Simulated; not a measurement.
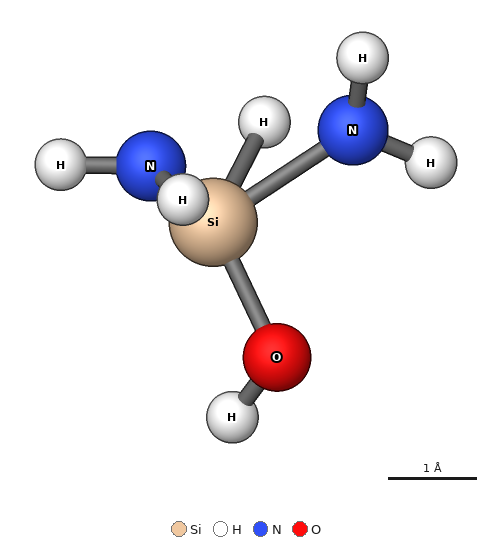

Fig. 1: The starting structure (ball-and-stick view, seen at a tilt). Bond lengths as drawn: H–N 1.02 to 1.03 Å, H–O 0.98 Å, H–Si 1.66 Å, N–Si 1.76 to 1.90 Å and O–Si 1.71 Å.

Run report: SiN₂H₆O, molecular dynamics (part 1 of 3)

- system: SiN₂H₆O
- method: RKS revPBE-D4/6-31G*

It belongs to a series of runs on one base structure; here: dynamics from the highest image of the converged band.

**Input**
```yaml
crystal:
  periodic: [false, false, false]
  atoms:
    - { symbol: Si, position_ang: [-0.312147, -0.104488, 0.313054] }
    - { symbol: H, position_ang: [0.810458, -0.066879, 1.532241] }
    - { symbol: "N", position_ang: [1.590947, -0.025312, 0.320395] }
    - { symbol: H, position_ang: [2.160407, -0.852914, 0.117212] }
    - { symbol: H, position_ang: [2.097175, 0.858934, 0.212088] }
    - { symbol: O, position_ang: [-0.606383, 1.226377, -0.720573] }
    - { symbol: H, position_ang: [-1.418835, 1.695457, -0.445224] }
    - { symbol: "N", position_ang: [-0.506564, -1.665494, -0.482055] }
    - { symbol: H, position_ang: [-1.330341, -2.207122, -0.211265] }
    - { symbol: H, position_ang: [-0.419216, -1.66846, -1.505273] }
basis:
  gaussian: { orbitals: "6-31G*" }
hamiltonian:
  xc: revpbe
  dispersion: d4
md:
  timestep: 0.5
  n_steps: 200
  ensemble: nve
  temperature: 300.0
  initial_velocities: maxwell_boltzmann
  seed: 8689
```

Launched with:
```bash
dft run input.yaml --threads 1 --pin off --max-ram 2048MiB --backend cpu --events-out ev --progress --plain --runs-dir out
```

**What the program printed**
```
Engine: dft, aarch64-unknown-linux-gnu
Functional definition: revPBE
  parameter kappa = 1.245
  parameter beta = 0.06672455060314922
  exchange = pbe_x(kappa = kappa, mu = beta*pi^2/3)
  correlation = pbe_c(beta = beta)
973 factors; their error is unknown
mean field evaluation 1: about -12981.4695 eV, gradient 9.3e1 eV
mean field evaluation 2: about -12922.9143 eV, gradient 1.8e2 eV
mean field evaluation 4: about -12996.0039 eV, gradient 2.7e1 eV
mean field evaluation 8: about -12998.0755 eV, gradient 2.8e-1 eV
mean field evaluation 16: about -12998.0134 eV, gradient 4.3e-4 eV
mean field -12998.01342412 eV, -477.6681829666 hartree, gradient 2.7e-5 eV, S^2 0.000000; 0 other end points of the search recorded, 0 dependent functions left out
the calculation of the forces begins
reference -12998.01346160 eV, -477.6681843437 hartree; 21, 21 occupied and 55, 55 virtual orbitals, 973 factors
md step     0: t =     0.00 fs  T =   300.0 K  F+E_penalty+E_count = -12998.58928116 eV  E_kin = 0.310224 eV  conserved = -12998.27905716 eV  (28 SCF iters)
these checks for a lower state are left out or cut short: starts, cluster_reference, orbital_swaps, neighbouring_geometries, increment
973 factors; their error is unknown
mean field -12998.00295089 eV, -477.6677980825 hartree, gradient 6.9e-6 eV, S^2 0.000000; 0 other end points of the search recorded, 0 dependent functions left out
the calculation of the forces begins
reference -12998.00298834 eV, -477.6677994588 hartree; 21, 21 occupied and 55, 55 virtual orbitals, 973 factors
md step     1: t =     0.50 fs  T =   293.0 K  F+E_penalty+E_count = -12998.58180395 eV  E_kin = 0.302938 eV  conserved = -12998.27886550 eV  (32 SCF iters, 3 dispersion substeps)
[... from here on the SCF iterations and repeated set-up lines of each step are left out, up to the last step ...]
md step     2: t =     1.00 fs  T =   274.2 K  F+E_penalty+E_count = -12998.56198533 eV  E_kin = 0.283494 eV  conserved = -12998.27849095 eV  (32 SCF iters, 3 dispersion substeps)
md step     3: t =     1.50 fs  T =   248.8 K  F+E_penalty+E_count = -12998.53534338 eV  E_kin = 0.257272 eV  conserved = -12998.27807130 eV  (32 SCF iters, 3 dispersion substeps)
md step     4: t =     2.00 fs  T =   223.0 K  F+E_penalty+E_count = -12998.50835271 eV  E_kin = 0.230622 eV  conserved = -12998.27773076 eV  (32 SCF iters, 3 dispersion substeps)
md step     5: t =     2.50 fs  T =   202.0 K  F+E_penalty+E_count = -12998.48643867 eV  E_kin = 0.208890 eV  conserved = -12998.27754859 eV  (32 SCF iters, 3 dispersion substeps)
md step     6: t =     3.00 fs  T =   188.6 K  F+E_penalty+E_count = -12998.47261256 eV  E_kin = 0.195064 eV  conserved = -12998.27754839 eV  (32 SCF iters, 3 dispersion substeps)
md step     7: t =     3.50 fs  T =   183.1 K  F+E_penalty+E_count = -12998.46701038 eV  E_kin = 0.189309 eV  conserved = -12998.27770104 eV  (31 SCF iters, 3 dispersion substeps)
md step     8: t =     4.00 fs  T =   183.2 K  F+E_penalty+E_count = -12998.46733066 eV  E_kin = 0.189395 eV  conserved = -12998.27793564 eV  (32 SCF iters, 3 dispersion substeps)
md step     9: t =     4.50 fs  T =   185.5 K  F+E_penalty+E_count = -12998.47000552 eV  E_kin = 0.191856 eV  conserved = -12998.27814986 eV  (32 SCF iters, 3 dispersion substeps)
md step    10: t =     5.00 fs  T =   187.3 K  F+E_penalty+E_count = -12998.47186429 eV  E_kin = 0.193632 eV  conserved = -12998.27823215 eV  (33 SCF iters, 3 dispersion substeps)
md step    11: t =     5.50 fs  T =   187.4 K  F+E_penalty+E_count = -12998.47189787 eV  E_kin = 0.193799 eV  conserved = -12998.27809837 eV  (31 SCF iters, 3 dispersion substeps)
md step    12: t =     6.00 fs  T =   188.3 K  F+E_penalty+E_count = -12998.47250698 eV  E_kin = 0.194764 eV  conserved = -12998.27774337 eV  (32 SCF iters, 3 dispersion substeps)
md step    13: t =     6.50 fs  T =   195.5 K  F+E_penalty+E_count = -12998.47945595 eV  E_kin = 0.202177 eV  conserved = -12998.27727922 eV  (32 SCF iters, 3 dispersion substeps)
md step    14: t =     7.00 fs  T =   215.8 K  F+E_penalty+E_count = -12998.50004647 eV  E_kin = 0.223135 eV  conserved = -12998.27691101 eV  (32 SCF iters, 3 dispersion substeps)
md step    15: t =     7.50 fs  T =   254.5 K  F+E_penalty+E_count = -12998.53998625 eV  E_kin = 0.263154 eV  conserved = -12998.27683221 eV  (31 SCF iters, 3 dispersion substeps)
md step    16: t =     8.00 fs  T =   312.8 K  F+E_penalty+E_count = -12998.60053721 eV  E_kin = 0.323428 eV  conserved = -12998.27710884 eV  (31 SCF iters, 3 dispersion substeps)
md step    17: t =     8.50 fs  T =   386.8 K  F+E_penalty+E_count = -12998.67761752 eV  E_kin = 0.399953 eV  conserved = -12998.27766473 eV  (30 SCF iters, 3 dispersion substeps)
md step    18: t =     9.00 fs  T =   468.7 K  F+E_penalty+E_count = -12998.76306395 eV  E_kin = 0.484662 eV  conserved = -12998.27840154 eV  (31 SCF iters, 3 dispersion substeps)
md step    19: t =     9.50 fs  T =   548.3 K  F+E_penalty+E_count = -12998.84637426 eV  E_kin = 0.567031 eV  conserved = -12998.27934302 eV  (31 SCF iters, 3 dispersion substeps)
md step    20: t =    10.00 fs  T =   613.4 K  F+E_penalty+E_count = -12998.91490074 eV  E_kin = 0.634261 eV  conserved = -12998.28063969 eV  (31 SCF iters, 3 dispersion substeps)
md step    21: t =    10.50 fs  T =   648.2 K  F+E_penalty+E_count = -12998.95256325 eV  E_kin = 0.670285 eV  conserved = -12998.28227866 eV  (31 SCF iters, 3 dispersion substeps)
md step    22: t =    11.00 fs  T =   636.2 K  F+E_penalty+E_count = -12998.94136594 eV  E_kin = 0.657872 eV  conserved = -12998.28349440 eV  (31 SCF iters, 3 dispersion substeps)
md step    23: t =    11.50 fs  T =   571.7 K  F+E_penalty+E_count = -12998.87360896 eV  E_kin = 0.591133 eV  conserved = -12998.28247631 eV  (31 SCF iters, 3 dispersion substeps)
md step    24: t =    12.00 fs  T =   482.2 K  F+E_penalty+E_count = -12998.77658992 eV  E_kin = 0.498625 eV  conserved = -12998.27796512 eV  (30 SCF iters, 3 dispersion substeps)
md step    25: t =    12.50 fs  T =   436.8 K  F+E_penalty+E_count = -12998.72451802 eV  E_kin = 0.451691 eV  conserved = -12998.27282653 eV  (30 SCF iters, 3 dispersion substeps)
md step    26: t =    13.00 fs  T =   502.7 K  F+E_penalty+E_count = -12998.79281711 eV  E_kin = 0.519804 eV  conserved = -12998.27301340 eV  (30 SCF iters, 3 dispersion substeps)
md step    27: t =    13.50 fs  T =   675.6 K  F+E_penalty+E_count = -12998.97767456 eV  E_kin = 0.698612 eV  conserved = -12998.27906297 eV  (31 SCF iters, 3 dispersion substeps)
md step    28: t =    14.00 fs  T =   875.4 K  F+E_penalty+E_count = -12999.19016814 eV  E_kin = 0.905237 eV  conserved = -12998.28493092 eV  (31 SCF iters, 3 dispersion substeps)
md step    29: t =    14.50 fs  T =  1017.0 K  F+E_penalty+E_count = -12999.33835960 eV  E_kin = 1.051702 eV  conserved = -12998.28665761 eV  (31 SCF iters, 3 dispersion substeps)
md step    30: t =    15.00 fs  T =  1065.8 K  F+E_penalty+E_count = -12999.38717780 eV  E_kin = 1.102107 eV  conserved = -12998.28507116 eV  (30 SCF iters, 3 dispersion substeps)
md step    31: t =    15.50 fs  T =  1035.1 K  F+E_penalty+E_count = -12999.35267935 eV  E_kin = 1.070347 eV  conserved = -12998.28233217 eV  (30 SCF iters, 3 dispersion substeps)
md step    32: t =    16.00 fs  T =   959.7 K  F+E_penalty+E_count = -12999.27219601 eV  E_kin = 0.992411 eV  conserved = -12998.27978472 eV  (31 SCF iters, 3 dispersion substeps)
md step    33: t =    16.50 fs  T =   875.3 K  F+E_penalty+E_count = -12999.18307957 eV  E_kin = 0.905152 eV  conserved = -12998.27792745 eV  (31 SCF iters, 3 dispersion substeps)
md step    34: t =    17.00 fs  T =   809.2 K  F+E_penalty+E_count = -12999.11360752 eV  E_kin = 0.836759 eV  conserved = -12998.27684823 eV  (30 SCF iters, 3 dispersion substeps)
md step    35: t =    17.50 fs  T =   777.7 K  F+E_penalty+E_count = -12999.08066217 eV  E_kin = 0.804210 eV  conserved = -12998.27645177 eV  (30 SCF iters, 3 dispersion substeps)
md step    36: t =    18.00 fs  T =   787.4 K  F+E_penalty+E_count = -12999.09072242 eV  E_kin = 0.814185 eV  conserved = -12998.27653769 eV  (30 SCF iters, 3 dispersion substeps)
md step    37: t =    18.50 fs  T =   837.3 K  F+E_penalty+E_count = -12999.14275344 eV  E_kin = 0.865866 eV  conserved = -12998.27688740 eV  (31 SCF iters, 3 dispersion substeps)
md step    38: t =    19.00 fs  T =   922.7 K  F+E_penalty+E_count = -12999.23148950 eV  E_kin = 0.954106 eV  conserved = -12998.27738371 eV  (30 SCF iters, 3 dispersion substeps)
md step    39: t =    19.50 fs  T =  1035.8 K  F+E_penalty+E_count = -12999.34921535 eV  E_kin = 1.071125 eV  conserved = -12998.27809078 eV  (30 SCF iters, 3 dispersion substeps)
md step    40: t =    20.00 fs  T =  1165.9 K  F+E_penalty+E_count = -12999.48488190 eV  E_kin = 1.205635 eV  conserved = -12998.27924732 eV  (30 SCF iters, 3 dispersion substeps)
md step    41: t =    20.50 fs  T =  1295.5 K  F+E_penalty+E_count = -12999.62083512 eV  E_kin = 1.339691 eV  conserved = -12998.28114420 eV  (30 SCF iters, 3 dispersion substeps)
md step    42: t =    21.00 fs  T =  1397.8 K  F+E_penalty+E_count = -12999.72922504 eV  E_kin = 1.445418 eV  conserved = -12998.28380716 eV  (31 SCF iters, 3 dispersion substeps)
md step    43: t =    21.50 fs  T =  1437.7 K  F+E_penalty+E_count = -12999.77310399 eV  E_kin = 1.486731 eV  conserved = -12998.28637254 eV  (30 SCF iters, 3 dispersion substeps)
md step    44: t =    22.00 fs  T =  1387.3 K  F+E_penalty+E_count = -12999.72109738 eV  E_kin = 1.434577 eV  conserved = -12998.28652055 eV  (31 SCF iters, 3 dispersion substeps)
md step    45: t =    22.50 fs  T =  1256.8 K  F+E_penalty+E_count = -12999.58135883 eV  E_kin = 1.299599 eV  conserved = -12998.28176022 eV  (30 SCF iters, 3 dispersion substeps)
md step    46: t =    23.00 fs  T =  1119.3 K  F+E_penalty+E_count = -12999.43167100 eV  E_kin = 1.157468 eV  conserved = -12998.27420282 eV  (31 SCF iters, 3 dispersion substeps)
md step    47: t =    23.50 fs  T =  1073.6 K  F+E_penalty+E_count = -12999.38205801 eV  E_kin = 1.110227 eV  conserved = -12998.27183064 eV  (30 SCF iters, 3 dispersion substeps)
md step    48: t =    24.00 fs  T =  1148.7 K  F+E_penalty+E_count = -12999.46559510 eV  E_kin = 1.187880 eV  conserved = -12998.27771533 eV  (30 SCF iters, 3 dispersion substeps)
md step    49: t =    24.50 fs  T =  1270.5 K  F+E_penalty+E_count = -12999.59854508 eV  E_kin = 1.313773 eV  conserved = -12998.28477194 eV  (30 SCF iters, 3 dispersion substeps)
md step    50: t =    25.00 fs  T =  1341.1 K  F+E_penalty+E_count = -12999.67381604 eV  E_kin = 1.386824 eV  conserved = -12998.28699242 eV  (30 SCF iters, 3 dispersion substeps)
md step    51: t =    25.50 fs  T =  1318.9 K  F+E_penalty+E_count = -12999.64877363 eV  E_kin = 1.363804 eV  conserved = -12998.28497009 eV  (30 SCF iters, 3 dispersion substeps)
md step    52: t =    26.00 fs  T =  1221.8 K  F+E_penalty+E_count = -12999.54499281 eV  E_kin = 1.263416 eV  conserved = -12998.28157688 eV  (31 SCF iters, 3 dispersion substeps)
md step    53: t =    26.50 fs  T =  1093.1 K  F+E_penalty+E_count = -12999.40908320 eV  E_kin = 1.130369 eV  conserved = -12998.27871467 eV  (30 SCF iters, 3 dispersion substeps)
md step    54: t =    27.00 fs  T =   972.8 K  F+E_penalty+E_count = -12999.28301572 eV  E_kin = 1.005970 eV  conserved = -12998.27704552 eV  (31 SCF iters, 3 dispersion substeps)
md step    55: t =    27.50 fs  T =   885.7 K  F+E_penalty+E_count = -12999.19233436 eV  E_kin = 0.915863 eV  conserved = -12998.27647143 eV  (30 SCF iters, 3 dispersion substeps)
md step    56: t =    28.00 fs  T =   841.2 K  F+E_penalty+E_count = -12999.14639270 eV  E_kin = 0.869831 eV  conserved = -12998.27656124 eV  (30 SCF iters, 3 dispersion substeps)
md step    57: t =    28.50 fs  T =   838.8 K  F+E_penalty+E_count = -12999.14423735 eV  E_kin = 0.867356 eV  conserved = -12998.27688161 eV  (30 SCF iters, 3 dispersion substeps)
md step    58: t =    29.00 fs  T =   873.9 K  F+E_penalty+E_count = -12999.18094924 eV  E_kin = 0.903728 eV  conserved = -12998.27722156 eV  (30 SCF iters, 3 dispersion substeps)
md step    59: t =    29.50 fs  T =   941.2 K  F+E_penalty+E_count = -12999.25091289 eV  E_kin = 0.973264 eV  conserved = -12998.27764932 eV  (30 SCF iters, 3 dispersion substeps)
md step    60: t =    30.00 fs  T =  1033.3 K  F+E_penalty+E_count = -12999.34698838 eV  E_kin = 1.068550 eV  conserved = -12998.27843851 eV  (30 SCF iters, 3 dispersion substeps)
md step    61: t =    30.50 fs  T =  1138.0 K  F+E_penalty+E_count = -12999.45669703 eV  E_kin = 1.176769 eV  conserved = -12998.27992812 eV  (30 SCF iters, 3 dispersion substeps)
md step    62: t =    31.00 fs  T =  1233.4 K  F+E_penalty+E_count = -12999.55773722 eV  E_kin = 1.275446 eV  conserved = -12998.28229156 eV  (30 SCF iters, 3 dispersion substeps)
md step    63: t =    31.50 fs  T =  1287.7 K  F+E_penalty+E_count = -12999.61666012 eV  E_kin = 1.331589 eV  conserved = -12998.28507124 eV  (30 SCF iters, 3 dispersion substeps)
md step    64: t =    32.00 fs  T =  1267.9 K  F+E_penalty+E_count = -12999.59769390 eV  E_kin = 1.311157 eV  conserved = -12998.28653711 eV  (30 SCF iters, 3 dispersion substeps)
md step    65: t =    32.50 fs  T =  1166.0 K  F+E_penalty+E_count = -12999.48969273 eV  E_kin = 1.205730 eV  conserved = -12998.28396271 eV  (30 SCF iters, 3 dispersion substeps)
md step    66: t =    33.00 fs  T =  1030.4 K  F+E_penalty+E_count = -12999.34260667 eV  E_kin = 1.065507 eV  conserved = -12998.27710015 eV  (30 SCF iters, 3 dispersion substeps)
md step    67: t =    33.50 fs  T =   957.5 K  F+E_penalty+E_count = -12999.26231995 eV  E_kin = 0.990148 eV  conserved = -12998.27217179 eV  (30 SCF iters, 3 dispersion substeps)
md step    68: t =    34.00 fs  T =  1009.7 K  F+E_penalty+E_count = -12999.31964150 eV  E_kin = 1.044144 eV  conserved = -12998.27549751 eV  (30 SCF iters, 3 dispersion substeps)
md step    69: t =    34.50 fs  T =  1144.2 K  F+E_penalty+E_count = -12999.46630116 eV  E_kin = 1.183172 eV  conserved = -12998.28312900 eV  (29 SCF iters, 3 dispersion substeps)
md step    70: t =    35.00 fs  T =  1257.4 K  F+E_penalty+E_count = -12999.58746797 eV  E_kin = 1.300235 eV  conserved = -12998.28723321 eV  (30 SCF iters, 3 dispersion substeps)
md step    71: t =    35.50 fs  T =  1282.1 K  F+E_penalty+E_count = -12999.61193790 eV  E_kin = 1.325797 eV  conserved = -12998.28614088 eV  (30 SCF iters, 3 dispersion substeps)
md step    72: t =    36.00 fs  T =  1220.2 K  F+E_penalty+E_count = -12999.54444843 eV  E_kin = 1.261818 eV  conserved = -12998.28263048 eV  (30 SCF iters, 3 dispersion substeps)
md step    73: t =    36.50 fs  T =  1113.2 K  F+E_penalty+E_count = -12999.43047619 eV  E_kin = 1.151105 eV  conserved = -12998.27937072 eV  (30 SCF iters, 3 dispersion substeps)
md step    74: t =    37.00 fs  T =  1004.6 K  F+E_penalty+E_count = -12999.31629607 eV  E_kin = 1.038788 eV  conserved = -12998.27750836 eV  (30 SCF iters, 3 dispersion substeps)
md step    75: t =    37.50 fs  T =   921.4 K  F+E_penalty+E_count = -12999.22971402 eV  E_kin = 0.952751 eV  conserved = -12998.27696282 eV  (30 SCF iters, 3 dispersion substeps)
md step    76: t =    38.00 fs  T =   872.7 K  F+E_penalty+E_count = -12999.17949405 eV  E_kin = 0.902401 eV  conserved = -12998.27709353 eV  (30 SCF iters, 3 dispersion substeps)
md step    77: t =    38.50 fs  T =   857.4 K  F+E_penalty+E_count = -12999.16394917 eV  E_kin = 0.886628 eV  conserved = -12998.27732143 eV  (30 SCF iters, 3 dispersion substeps)
md step    78: t =    39.00 fs  T =   872.2 K  F+E_penalty+E_count = -12999.17937622 eV  E_kin = 0.901930 eV  conserved = -12998.27744616 eV  (30 SCF iters, 3 dispersion substeps)
md step    79: t =    39.50 fs  T =   914.5 K  F+E_penalty+E_count = -12999.22327352 eV  E_kin = 0.945644 eV  conserved = -12998.27762987 eV  (29 SCF iters, 3 dispersion substeps)
md step    80: t =    40.00 fs  T =   980.6 K  F+E_penalty+E_count = -12999.29221001 eV  E_kin = 1.013985 eV  conserved = -12998.27822539 eV  (30 SCF iters, 3 dispersion substeps)
md step    81: t =    40.50 fs  T =  1061.1 K  F+E_penalty+E_count = -12999.37682649 eV  E_kin = 1.097236 eV  conserved = -12998.27959083 eV  (30 SCF iters, 3 dispersion substeps)
md step    82: t =    41.00 fs  T =  1136.4 K  F+E_penalty+E_count = -12999.45701947 eV  E_kin = 1.175172 eV  conserved = -12998.28184734 eV  (30 SCF iters, 3 dispersion substeps)
md step    83: t =    41.50 fs  T =  1176.8 K  F+E_penalty+E_count = -12999.50135202 eV  E_kin = 1.216930 eV  conserved = -12998.28442223 eV  (30 SCF iters, 3 dispersion substeps)
md step    84: t =    42.00 fs  T =  1152.6 K  F+E_penalty+E_count = -12999.47744446 eV  E_kin = 1.191928 eV  conserved = -12998.28551598 eV  (30 SCF iters, 3 dispersion substeps)
md step    85: t =    42.50 fs  T =  1060.5 K  F+E_penalty+E_count = -12999.37939752 eV  E_kin = 1.096682 eV  conserved = -12998.28271509 eV  (31 SCF iters, 3 dispersion substeps)
md step    86: t =    43.00 fs  T =   950.1 K  F+E_penalty+E_count = -12999.25904100 eV  E_kin = 0.982468 eV  conserved = -12998.27657282 eV  (31 SCF iters, 3 dispersion substeps)
md step    87: t =    43.50 fs  T =   906.1 K  F+E_penalty+E_count = -12999.21026485 eV  E_kin = 0.936976 eV  conserved = -12998.27328878 eV  (31 SCF iters, 3 dispersion substeps)
md step    88: t =    44.00 fs  T =   969.8 K  F+E_penalty+E_count = -12999.28029467 eV  E_kin = 1.002873 eV  conserved = -12998.27742129 eV  (30 SCF iters, 3 dispersion substeps)
md step    89: t =    44.50 fs  T =  1088.5 K  F+E_penalty+E_count = -12999.40970786 eV  E_kin = 1.125602 eV  conserved = -12998.28410583 eV  (30 SCF iters, 3 dispersion substeps)
md step    90: t =    45.00 fs  T =  1171.2 K  F+E_penalty+E_count = -12999.49777319 eV  E_kin = 1.211139 eV  conserved = -12998.28663445 eV  (30 SCF iters, 3 dispersion substeps)
md step    91: t =    45.50 fs  T =  1173.5 K  F+E_penalty+E_count = -12999.49798985 eV  E_kin = 1.213501 eV  conserved = -12998.28448922 eV  (30 SCF iters, 3 dispersion substeps)
md step    92: t =    46.00 fs  T =  1113.8 K  F+E_penalty+E_count = -12999.43267347 eV  E_kin = 1.151785 eV  conserved = -12998.28088808 eV  (30 SCF iters, 3 dispersion substeps)
md step    93: t =    46.50 fs  T =  1036.1 K  F+E_penalty+E_count = -12999.34988979 eV  E_kin = 1.071435 eV  conserved = -12998.27845527 eV  (29 SCF iters, 3 dispersion substeps)
md step    94: t =    47.00 fs  T =   973.1 K  F+E_penalty+E_count = -12999.28402634 eV  E_kin = 1.006213 eV  conserved = -12998.27781357 eV  (30 SCF iters, 3 dispersion substeps)
md step    95: t =    47.50 fs  T =   934.4 K  F+E_penalty+E_count = -12999.24439735 eV  E_kin = 0.966210 eV  conserved = -12998.27818752 eV  (30 SCF iters, 3 dispersion substeps)
md step    96: t =    48.00 fs  T =   915.3 K  F+E_penalty+E_count = -12999.22506093 eV  E_kin = 0.946459 eV  conserved = -12998.27860217 eV  (30 SCF iters, 3 dispersion substeps)
md step    97: t =    48.50 fs  T =   909.2 K  F+E_penalty+E_count = -12999.21883134 eV  E_kin = 0.940215 eV  conserved = -12998.27861663 eV  (30 SCF iters, 3 dispersion substeps)
md step    98: t =    49.00 fs  T =   914.7 K  F+E_penalty+E_count = -12999.22425059 eV  E_kin = 0.945912 eV  conserved = -12998.27833888 eV  (30 SCF iters, 3 dispersion substeps)
md step    99: t =    49.50 fs  T =   934.5 K  F+E_penalty+E_count = -12999.24447569 eV  E_kin = 0.966353 eV  conserved = -12998.27812242 eV  (29 SCF iters, 3 dispersion substeps)
md step   100: t =    50.00 fs  T =   970.8 K  F+E_penalty+E_count = -12999.28217721 eV  E_kin = 1.003856 eV  conserved = -12998.27832099 eV  (30 SCF iters, 3 dispersion substeps)
md step   101: t =    50.50 fs  T =  1020.3 K  F+E_penalty+E_count = -12999.33424015 eV  E_kin = 1.055066 eV  conserved = -12998.27917443 eV  (30 SCF iters, 3 dispersion substeps)
```

The revPBE-D4/6-31G* dynamics run behind this (10 atoms in its input) needed 6.5 min on one thread of Arm Neoverse V2, with a peak memory of 0.11 GiB. The host was shared, so the time is rough. The program was a development build.
